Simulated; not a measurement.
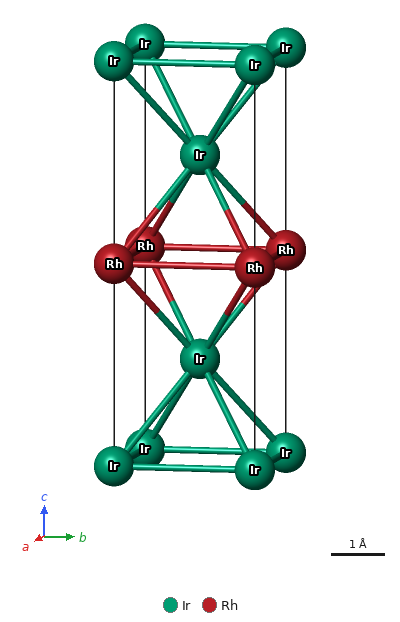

The structure as given in the input (ball-and-stick view of the cell of the calculation, seen slightly off an axis). An atom can appear more than once, as a periodic image. Near neighbours in the periodic cell (some may lie outside the picture): Ir has 12 Ir at 2.75 to 2.76 Å; Ir has 8 Ir at 2.75 to 2.76 Å and 4 Rh at 2.77 Å; Rh has 8 Ir at 2.77 Å and 4 Rh at 2.76 Å.

Single-point calculation of Ir3Rh

- system: Ir3Rh (4 atoms in the cell)
- method: DFT, PBE, plane waves, PAW, no spin polarisation

The structure was made by a generator, so it may or may not be a known phase.

**The input**
```yaml
crystal:
  lattice:
    - [2.756205188, 0.0, 0.0]
    - [0.0, 2.756205188, 0.0]
    - [0.0, 0.0, 7.8014165532]
  atoms:
    - { symbol: Ir, position: [0.0, 0.0, 0.0] }
    - { symbol: Ir, position: [0.5, 0.5, 0.7515687456] }
    - { symbol: Ir, position: [0.5, 0.5, 0.2484312544] }
    - { symbol: Rh, position: [0.0, 0.0, 0.5] }
basis:
  ecutwfc: 420
  xc_grid: 1
kpoints:
  mp_grid: { grid: [16, 16, 6] }
hamiltonian:
  xc: pbe
scf:
  occupations: { method: gaussian, width: 0.1 }
output:
  forces: true
  eigenvalues: true
  stress: true
```

Launched with:
```bash
dft run input.yaml --threads 1 --pin off --max-ram 3072MiB --backend cpu --events-out ev --progress --plain --runs-dir out
```

**Log**
```
Engine: dft, aarch64-unknown-linux-gnu
Pseudopotentials: kind: paw
Pseudopotential: Ir, paw, valence charge 17, recommended cutoff 420 eV (normal), Ir.paw
Pseudopotential: Rh, paw, valence charge 17, recommended cutoff 420 eV (normal), Rh.paw
Functional definition: PBE
  parameter kappa = 0.804
  parameter beta = 0.06672455060314922
  exchange = pbe_x(kappa = kappa, mu = beta*pi^2/3)
  correlation = pbe_c(beta = beta)
Crystal: 4 atoms, lattice volume = 59.265 Å³
Basis set: ecut = 420 eV, 1191 PW (Γ)
Bands: 41, of which v1, the nominal top of the filled ones, is band 34 counted from 1 (33 counted from 0)
Symmetry: 16 space group operations
Space group: P4/mmm (ITA 123), of the structure as read, at distance tolerance 3.9e-5 Å
k-points: 180 of 1536
Non-local potential: Ir, projectors of the file, l = 0: 3, l = 1: 2, l = 2: 2, l = 3: 1
Non-local potential: Rh, projectors of the file, l = 0: 3, l = 1: 2, l = 2: 2, l = 3: 1
PAW form: soft (Blöchl's): semilocal exchange-correlation on the pseudo side does not see the compensation charge
PAW one-centre angular grid: Ir, 590 points (default); XC on 64 Gauss nodes
PAW one-centre angular grid: Rh, 590 points (default); XC on 64 Gauss nodes
Initial density: superposition of atomic densities (neutral atoms: chi_scale 0, normalization atom), corrected by the library's trained network
Initial wavefunctions: pseudopotential atomic-orbital guess
Functional: x = pbe(κ = 0.804, μ = 0.2195149727645171), c = pbe(β = 0.06672455060314922)
SCF iter   1: F=—  HF=-42208.810415 eV  |F-HF|=—  |Δ(HF+E_count)|=         —  Δρ=6.22e-3  dr2=5.98e-2  ethr=1.77e-3  ⟨swp⟩=5.5  Hψ=23689  notcnv=0  defer=4
preconditioner: auto → Kerker (q_TF=auto, 2.792 Å⁻¹)  [metal: Δε(μ)=0.000 eV  Ē_g=6.572 eV  σ=0.100 eV  W_gap=0.00  n_scr=26 (ndim 8)  ℏωp=28.9 eV  f_vac=0.000  D(μ)=4.80/eV (n_scr^D=56)]
SCF iter   2: F=—  HF=-42208.813541 eV  |F-HF|=—  |Δ(HF+E_count)|=   3.13e-3  Δρ=3.24e-3  dr2=1.91e-2  ethr=8.80e-5  ⟨swp⟩=1.0  Hψ=8821  notcnv=0  defer=4
SCF iter   3: F=—  HF=-42208.814044 eV  |F-HF|=—  |Δ(HF+E_count)|=   5.03e-4  Δρ=4.15e-4  dr2=8.39e-4  ethr=2.81e-5  ⟨swp⟩=1.0  Hψ=7162  notcnv=0  defer=4
SCF iter   4: F=—  HF=-42208.814001 eV  |F-HF|=—  |Δ(HF+E_count)|=   4.36e-5  Δρ=1.47e-4  dr2=6.28e-5  ethr=1.23e-6  ⟨swp⟩=1.0  Hψ=7168  notcnv=0  defer=4
SCF iter   5: F=—  HF=-42208.813991 eV  |F-HF|=—  |Δ(HF+E_count)|=   9.14e-6  Δρ=3.83e-5  dr2=1.63e-6  ethr=9.23e-8  ⟨swp⟩=2.3  Hψ=9532  notcnv=0  defer=4
SCF iter   6: F=-42208.813991 eV  HF=-42208.813991 eV  |F-HF|=4.33e-8  |Δ(HF+E_count)|=   6.23e-8  Δρ=9.84e-6  dr2=7.09e-8  ethr=1.47e-10  ⟨swp⟩=5.9  Hψ=28754  notcnv=0
SCF 1 converged in 6 iterations: F = -42208.813991 eV  dr2 = 7.09e-8
  greatest PAW one-centre occupation: 1.000 electrons in one spin orbital (limit 2), on the Ir atom at site 0 (counted from 0), in its partial waves of l = 0
```

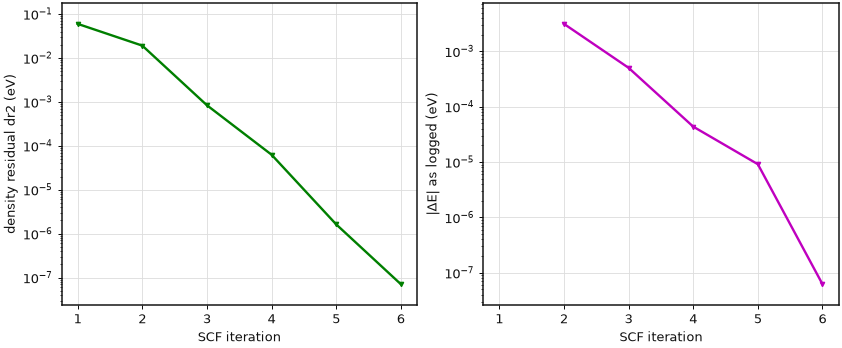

Convergence of the self-consistent field: density residual dr2 and size of the energy change against the SCF iteration. The residual falls at every step.

```
SCF converged after 6 iterations
Free energy (F): -42208.813991 eV
Harris-Foulkes:  -42208.813991 eV  (|F-HF|=4.33e-8)
Internal energy: -42208.789926 eV  (E = F + TS)
E sigma→0 (E₀):  -42208.801959 eV
Entropy (-TS):   -0.024065 eV (-6.016 meV/atom)
Fermi energy:    23.318414 eV
--- Per-component energies (eV) ---
  E_band       = -427.775639
  E_kinetic    = 2435.126255
  E_local      = -5004.382900  (includes V_loc(G=0)·N_el)
  E_nonlocal   = 571.880202
  E_hartree    = 1855.475429
  E_xc         = -1023.377771
  E_vxc        = -1175.580469  (∫ρ·V_xc dr)
  E_paw        = -31256.414749  (= ΣΔE_a)
  E_vpaw       = -965.771688  (= ΣTr[D̂ρ^β])
  E_aug_tail   = 0.001067  (compensation charges beyond the density's cutoff)
  E_ewald      = -9787.097461
  E_smearing   = -0.024065  (= −TS)
  E_closure    = -0.000000  (closes the sum)
  Σ components = -42208.813991   (vs F -42208.813991, Δ=0.00e0)
--- Forces (eV/Å), atoms counted from 1 ---
  atom   1  Ir    -0.00000000    -0.00000000     0.00000000
  atom   2  Ir     0.00000000     0.00000000     0.00027155
  atom   3  Ir     0.00000000     0.00000000    -0.00027155
  atom   4  Rh    -0.00000000     0.00000000     0.00000000
  max |Σ_I F_I| component: 3.16e-30 eV/Å
--- Stress (GPa, compression-positive) ---
       -8.881995       0.000000       0.000000
        0.000000      -8.881995       0.000000
        0.000000       0.000000      -8.906615
  P = ⅓ Tr σ = -8.8902 GPa (-88.902 kbar)
--- Band table (eV; the first three rows and the last of 180) ---
  k-point 0: bands = ["-69.4458", "-69.2307", "-69.2276", "-55.4718", "-26.4628", "-26.1603", "-26.1603", "-26.0976", "-25.9582", "-25.9187", "-25.9187", "-25.8851", "-25.8851", "-23.3659", "-23.1762", "-23.1762", "13.2503", "15.8255", "16.0218", "16.7376", "17.2029", "18.0448", "18.4323", "19.9302", "19.9302", "20.0059", "20.7380", "20.8322", "21.6528", "21.6528", "21.7971", "21.7971", "22.2752", "22.2757", "22.9416", "23.2688", "24.0871", "24.5782", "24.5782", "25.3991", "33.7039"]
  k-point 1: bands = ["-69.4458", "-69.2307", "-69.2276", "-55.4718", "-26.4622", "-26.1602", "-26.1602", "-26.1004", "-25.9559", "-25.9192", "-25.9192", "-25.8847", "-25.8847", "-23.3659", "-23.1762", "-23.1762", "13.3224", "15.4974", "16.1467", "16.7654", "17.2506", "17.8473", "18.6622", "19.9429", "19.9777", "19.9777", "20.9231", "21.0360", "21.2137", "21.2137", "22.1987", "22.2990", "22.2990", "22.3009", "22.8323", "23.3830", "24.0563", "24.4412", "24.4412", "24.9784", "34.2485"]
  k-point 2: bands = ["-69.4458", "-69.2308", "-69.2276", "-55.4718", "-26.4610", "-26.1601", "-26.1601", "-26.1059", "-25.9516", "-25.9201", "-25.9201", "-25.8839", "-25.8839", "-23.3661", "-23.1762", "-23.1762", "13.5049", "15.0206", "16.2462", "16.8335", "17.2734", "17.6022", "19.0027", "19.7737", "20.1125", "20.1125", "20.7995", "20.7995", "21.2690", "21.7441", "21.9800", "22.3764", "22.6574", "22.8950", "22.8950", "23.5656", "23.9726", "23.9779", "24.0726", "24.0726", "35.6182"]
  k-point 179: bands = ["-69.4074", "-69.1954", "-69.1954", "-55.4174", "-26.5130", "-26.5130", "-26.2492", "-26.2400", "-26.2400", "-26.1638", "-26.1638", "-26.0249", "-26.0241", "-23.4422", "-23.4422", "-23.3202", "16.5348", "16.7063", "17.0655", "17.1198", "17.1198", "17.6176", "17.7459", "17.7459", "21.5415", "21.5415", "21.7845", "21.7845", "22.8645", "23.1055", "23.1143", "23.2700", "24.0051", "24.6503", "24.8550", "24.8558", "28.3074", "28.3074", "29.0821", "29.0821", "31.7653"]
```

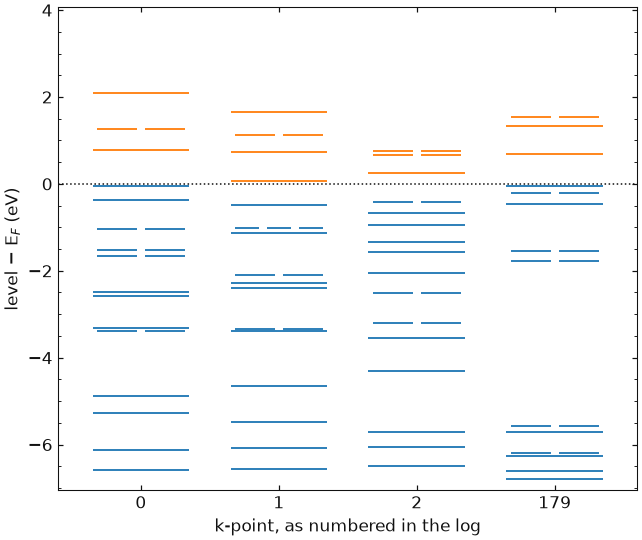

Kohn–Sham levels near the Fermi level (dotted) at the few k-points that the log prints; levels within 0.02 eV of each other stand side by side. The system is metallic on the full mesh.

**Summary**

| quantity | value |
| --- | --- |
| outcome | converged |
| space group (tolerance 0.01 Å) | P4/mmm (123) |
| electrons treated | 68 |
| free energy | −42208.8140 eV |
| Fermi energy | 23.318 eV |
| gap on the k-point mesh | none (metallic) |
| pressure | −8.89 GPa |
| largest force (length of the vector) | under 0.001 eV/Å |
| hardware | 1 thread of Arm Neoverse V2, 24 GiB of memory available, shared host |
| wall time | 17 s |
| peak memory | 0.54 GiB |

Settings chosen away from the usual ones: basis.xc_grid set to 1. Spin–orbit coupling is left out, which matters for Ir. The cell is under a tension of 8.9 GPa at this level, so it is not at its equilibrium volume.
